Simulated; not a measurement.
**Geometry relaxation of AlH$_{2}$O**

The run: geometry relaxation of AlH$_{2}$O, multiplicity 2. Method and program: HF/3-21G, UHF.

The geometry comes from this level: PBE0-D4/def2-TZVP.

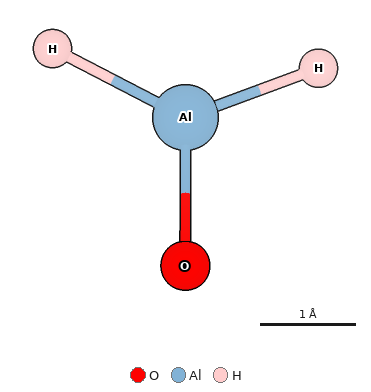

Fig. 1: The structure as given in the input (ball-and-stick view, seen at a tilt). Sticks mark near contacts. Bond lengths as drawn: Al–H 1.58 Å and Al–O 1.73 Å.

### The input
```yaml
crystal:
  periodic: [false, false, false]
  atoms:
    - {symbol: O, position_ang: [0.062600, -0.856300, 1.401400]}
    - {symbol: Al, position_ang: [0.011300, 0.029900, -0.080400]}
    - {symbol: H, position_ang: [-1.149600, -0.360800, -1.076000]}
    - {symbol: H, position_ang: [1.131100, 1.126800, -0.265300]}
basis:
  gaussian: {orbitals: 3-21G.json}
magnetization: {spin_polarized: true, initial_magnetization: 1}
hamiltonian: {xc: hf}
relax: {f_tol: 0.002}
output: {orbitals: {seedname: orbitals}}
```

Machine: 1 thread of Intel Xeon (Granite Rapids), 16 GiB of memory available, shared host.

Launched with:
```bash
dft run molecule.yaml --threads 1 --pin off --max-ram 3480MiB --events-out events.jsonl --progress --plain --runs-dir runs
```

### The program's output
```
The last accepted step is kept in runs//last_step.txt (removed where the run ends without a failure and the disk answers)
Functional definition: HF
  name "HF"
  exchange = exact_x
  correlation = 0
290 factors; integrals over basis functions are off by at most 1.4e-4 eV
mean field evaluation 1: about -8593.4015 eV, gradient 3.5e1 eV
mean field evaluation 2: about -8593.4476 eV, gradient 3.5e1 eV
mean field evaluation 4: about -8602.3080 eV, gradient 8.7e0 eV
mean field evaluation 8: about -8603.6678 eV, gradient 2.6e-1 eV
mean field evaluation 16: about -8603.6719 eV, gradient 2.4e-5 eV
mean field evaluation 32: about -8603.5911 eV, gradient 2.9e-1 eV
mean field evaluation 64: about -8602.2069 eV, gradient 9.5e-1 eV
mean field evaluation 96: about -8603.3736 eV, gradient 2.6e-1 eV
mean field evaluation 128: about -8603.3446 eV, gradient 1.3e-1 eV
mean field evaluation 160: about -8597.2621 eV, gradient 7.7e0 eV
mean field evaluation 192: about -8594.8531 eV, gradient 3.7e0 eV
mean field -8603.67187374 eV, -316.1791095816 hartree, gradient 1.1e-5 eV, S^2 0.756400; 2 other end points of the search recorded, 0 dependent functions left out
the calculation of the forces begins
reference -8603.67187374 eV, -316.1791095816 hartree; 12, 11 occupied and 14, 15 virtual orbitals, 290 factors
relax step   1: F+E_penalty+E_count = -8603.67187374 eV  Δ(F+E_penalty+E_count) = +0.000e0 eV  max|allowed force component| = 9.166e-1 eV/Å  Δτ_max = 0.0000 Å  (287 SCF iters, accepted)
these checks for a lower state are left out or cut short: starts, cluster_reference, orbital_swaps, neighbouring_geometries, increment
290 factors; integrals over basis functions are off by at most 1.4e-4 eV
mean field evaluation 224: about -8603.6880 eV, gradient 7.9e-6 eV
mean field -8603.68800054 eV, -316.1797022306 hartree, gradient 7.9e-6 eV, S^2 0.756484; 0 other end points of the search recorded, 0 dependent functions left out
the calculation of the forces begins
reference -8603.68800054 eV, -316.1797022306 hartree; 12, 11 occupied and 14, 15 virtual orbitals, 290 factors
relax step   2: F+E_penalty+E_count = -8603.68800054 eV  Δ(F+E_penalty+E_count) = -1.613e-2 eV  max|allowed force component| = 4.197e-1 eV/Å  Δτ_max = 0.0193 Å  (42 SCF iters, accepted)
these checks for a lower state are left out or cut short: starts, cluster_reference, orbital_swaps, neighbouring_geometries, increment
290 factors; integrals over basis functions are off by at most 1.4e-4 eV
mean field -8603.69222774 eV, -316.1798575775 hartree, gradient 8.3e-6 eV, S^2 0.756574; 0 other end points of the search recorded, 0 dependent functions left out
the calculation of the forces begins
reference -8603.69222774 eV, -316.1798575775 hartree; 12, 11 occupied and 14, 15 virtual orbitals, 290 factors
relax step   3: F+E_penalty+E_count = -8603.69222774 eV  Δ(F+E_penalty+E_count) = -4.227e-3 eV  max|allowed force component| = 2.438e-2 eV/Å  Δτ_max = 0.0124 Å  (42 SCF iters, accepted)
these checks for a lower state are left out or cut short: starts, cluster_reference, orbital_swaps, neighbouring_geometries, increment
290 factors; integrals over basis functions are off by at most 1.4e-4 eV
mean field -8603.69224170 eV, -316.1798580904 hartree, gradient 5.2e-6 eV, S^2 0.756581; 0 other end points of the search recorded, 0 dependent functions left out
the calculation of the forces begins
reference -8603.69224170 eV, -316.1798580904 hartree; 12, 11 occupied and 14, 15 virtual orbitals, 290 factors
relax step   4: F+E_penalty+E_count = -8603.69224170 eV  Δ(F+E_penalty+E_count) = -1.396e-5 eV  max|allowed force component| = 3.019e-4 eV/Å  Δτ_max = 0.0007 Å  (39 SCF iters, accepted)
290 factors; integrals over basis functions are off by at most 1.4e-4 eV
mean field evaluation 256: about -8603.6922 eV, gradient 1.3e-6 eV
mean field evaluation 288: about -8603.6202 eV, gradient 3.0e-1 eV
mean field evaluation 320: about -8602.1934 eV, gradient 2.8e-1 eV
mean field evaluation 352: about -8594.6947 eV, gradient 1.1e1 eV
mean field evaluation 384: about -8598.5758 eV, gradient 1.0e1 eV
mean field evaluation 416: about -8595.8650 eV, gradient 3.3e0 eV
mean field evaluation 448: about -8593.2787 eV, gradient 3.5e1 eV
```

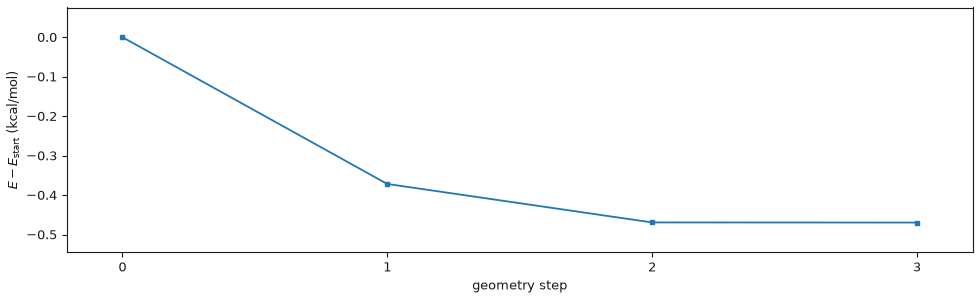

Fig. 2: Progress of the relaxation, step by step (the first geometry is step 0 here and step 1 in the log).

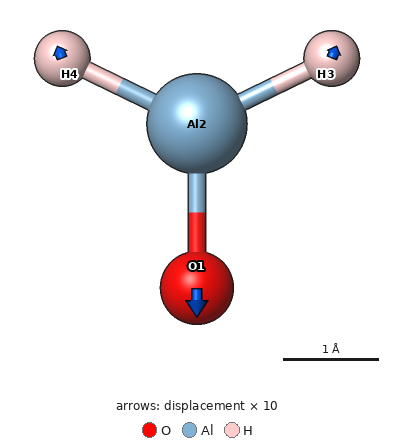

Fig. 3: The starting structure with the displacements as blue arrows, magnified 10 times (ball-and-stick view, seen on its broad side). The two geometries are laid on each other by the best rigid fit. The atom that moves furthest after the best rigid fit is O1 (0.032 Å). Largest moves by element: O 0.032 Å, H 0.015 Å, Al 0.004 Å. Among the contacts that change: O1–Al2 1.727 → 1.764 Å, Al2–H3 1.578 → 1.588 Å. After 3 geometry steps the energy has fallen by 0.47 kcal/mol. The largest force component goes from 0.92 to 0.0003 eV/Å. (Atoms are counted from 1 in the order of the input.)

```
mean field -8603.69224170 eV, -316.1798580904 hartree, gradient 5.2e-6 eV, S^2 0.756581; 4 other end points of the search recorded, 0 dependent functions left out
the calculation of the forces begins
reference -8603.69224170 eV, -316.1798580904 hartree; 12, 11 occupied and 14, 15 virtual orbitals, 290 factors
Total energy: -8603.69224170 eV, -316.1798580904 hartree
Atom 0 at     0.063566    -0.872799     1.428939 Å, force     0.000004     0.000051    -0.000088 eV/Å
Atom 1 at     0.011111     0.032191    -0.084146 Å, force    -0.000030     0.000119    -0.000186 eV/Å
Atom 2 at    -1.154403    -0.356581    -1.089457 Å, force    -0.000276    -0.000273     0.000034 eV/Å
Atom 3 at     1.135126     1.136789    -0.275636 Å, force     0.000302     0.000104     0.000240 eV/Å
Dipole moment:    -0.011921     0.205738    -0.343985 e Å
```

### Trajectory as extended XYZ (Å, eV, eV/Å), 4 frames, from step=1 to step=4
```
4
Properties=species:S:1:pos:R:3:forces:R:3 step=1 energy=-8603.67187
O     0.0626   -0.8563    1.4014    0.0318  -0.5483   0.9166
Al    0.0113    0.0299   -0.0804   -0.0282   0.4677  -0.7825
H    -1.1496   -0.3608   -1.0760   -0.1004  -0.0241  -0.1019
H     1.1311    1.1268   -0.2653    0.0967   0.1047  -0.0322
4
Properties=species:S:1:pos:R:3:forces:R:3 step=2 energy=-8603.68800
O     0.0632   -0.8663    1.4180    0.0145  -0.2508   0.4197
Al    0.0112    0.0298   -0.0800   -0.0141   0.2469  -0.4140
H    -1.1537   -0.3583   -1.0859   -0.0056  -0.0016  -0.0047
H     1.1347    1.1344   -0.2724    0.0052   0.0055  -0.0009
4
Properties=species:S:1:pos:R:3:forces:R:3 step=3 energy=-8603.69223
O     0.0635   -0.8726    1.4287    0.0011  -0.0133   0.0213
Al    0.0113    0.0317   -0.0838   -0.0020   0.0164  -0.0244
H    -1.1543   -0.3563   -1.0895    0.0008  -0.0014   0.0016
H     1.1349    1.1368   -0.2758    0.0002  -0.0018   0.0014
4
Properties=species:S:1:pos:R:3:forces:R:3 step=4 energy=-8603.69224
O     0.0636   -0.8728    1.4289    0.0000   0.0001  -0.0001
Al    0.0111    0.0322   -0.0841    0.0000   0.0001  -0.0002
H    -1.1544   -0.3566   -1.0895   -0.0003  -0.0003   0.0000
H     1.1351    1.1368   -0.2756    0.0003   0.0001   0.0002
```

### Results in brief

| quantity | value |
| --- | --- |
| outcome | converged |
| total energy | −316.179858 hartree |
| basis functions | 26 |
| largest force | 0.000 eV/Å |
| ⟨S²⟩ | 0.757 |
| SCF solution under orbital rotations | stable |
| HOMO (either spin) | −12.12 eV |
| LUMO (either spin) | 1.41 eV |
| dipole moment | 1.93 D |
| wall time | 0.88 s |
| peak memory | 0.11 GiB |
